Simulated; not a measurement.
```xyz
12
charge 1, multiplicity 2
O     0.0064   -0.7127    0.0000
C     0.0000    0.7058    0.0000
C     1.3245   -1.2260    0.0000
C    -1.4422    1.1603    0.0000
H     0.5310    1.0865    0.8869
H     0.5310    1.0865   -0.8869
H     1.2416   -2.3133    0.0000
H     1.8813   -0.9059   -0.8917
H     1.8813   -0.9059    0.8917
H    -1.9549    0.7806   -0.8859
H    -1.9549    0.7806    0.8859
H    -1.5020    2.2521    0.0000
```

Geometry: a fixed input geometry, not necessarily a minimum.

Work out the structure from the coordinates.

It has 12 atoms: 3 carbon, 8 hydrogen and 1 oxygen (C3H8O(+)). It is an open-shell species. Coordination: 1 O bent; 3 C tetrahedral.

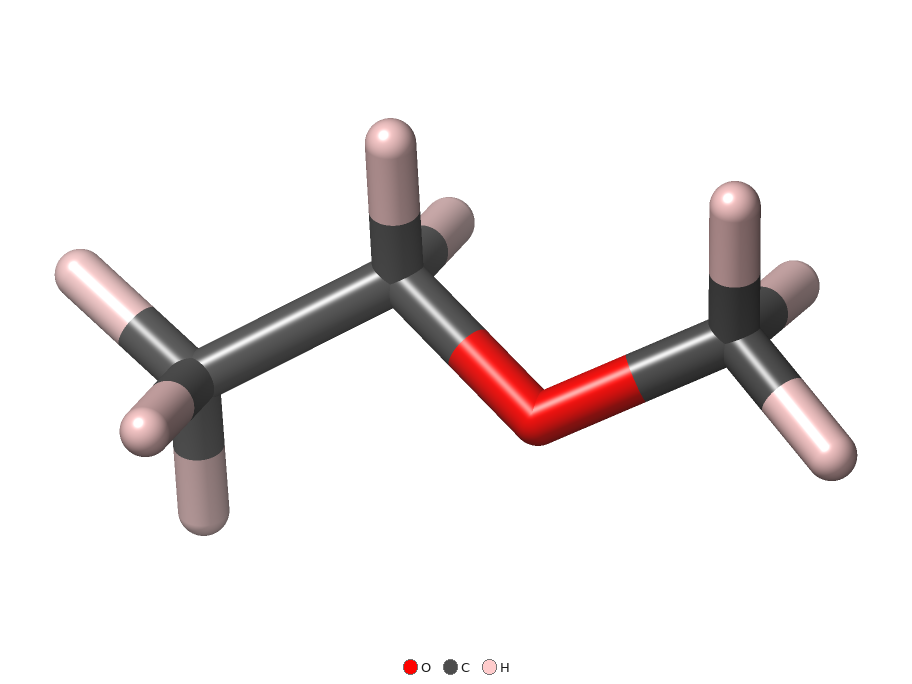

The picture comes from a calculation with the program.
